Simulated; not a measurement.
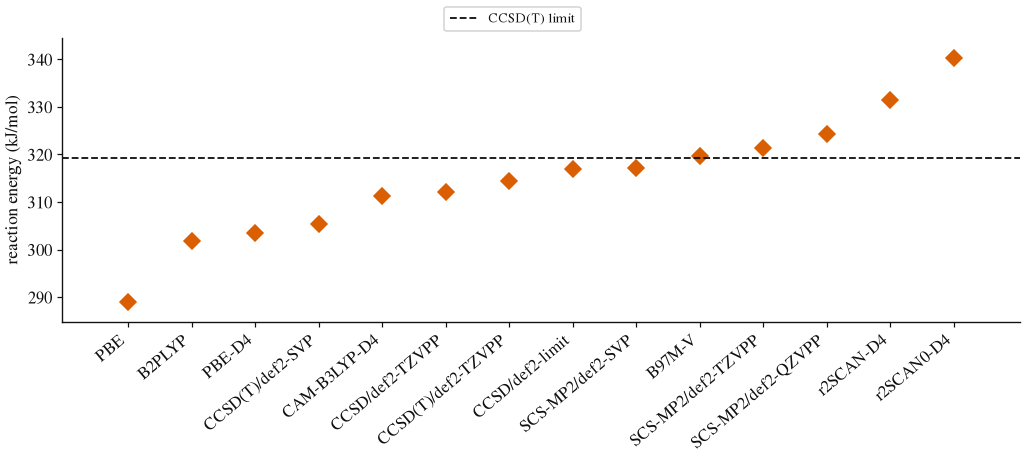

Electronic reaction energy of SiH₃S₃F (F[Si](S)(S)S) → H₂S₂ (SS) + SiHSF (F[Si]S) [singlet] (SMILES in brackets) at several levels (functionals in def2-TZVPP unless a basis is named), isolated molecules at PBE0-D4 triple-zeta geometries, minima by their frequencies, no zero-point or thermal terms. The line is frozen-core CCSD(T) at the basis limit (MP2 extrapolated from triple and quadruple zeta, plus CCSD(T) less MP2 in a smaller set). B2PLYP holds a correlation term that converges slowly with the basis, so part of the distance to the limit is basis error. No dispersion term is added to PBE and B2PLYP. The distance of CCSD(T)/def2-SVP, CCSD/def2-TZVPP, CCSD(T)/def2-TZVPP, SCS-MP2/def2-SVP, SCS-MP2/def2-TZVPP and SCS-MP2/def2-QZVPP to the limit includes basis error. The limit lies 4.8 kJ/mol from CCSD(T)/def2-TZVPP, so the line itself is uncertain by a part of that.

> What do zero-point energy and temperature add?

Zero-point change −6.3 kJ/mol; at 298.15 K and 1 bar the CCSD(T) limit plus thermal terms gives an enthalpy of reaction of 313.3 and a free energy of 263.7 kJ/mol (harmonic PBE0-D4 modes, ideal gas).

> Give the values.

```
             level  kJ/mol  less CCSD(T) limit
               PBE   289.0               −30.2
            B2PLYP   301.7               −17.5
            PBE-D4   303.4               −15.8
  CCSD(T)/def2-SVP   305.3               −13.9
      CAM-B3LYP-D4   311.3                −7.8
   CCSD/def2-TZVPP   312.1                −7.1
CCSD(T)/def2-TZVPP   314.4                −4.8
   CCSD/def2-limit   316.8                −2.3
  SCS-MP2/def2-SVP   317.2                −2.0
            B97M-V   319.8                 0.6
SCS-MP2/def2-TZVPP   321.3                 2.1
SCS-MP2/def2-QZVPP   324.3                 5.1
         r2SCAN-D4   331.5                12.4
        r2SCAN0-D4   340.3                21.2
     CCSD(T) limit   319.2                 0.0
```
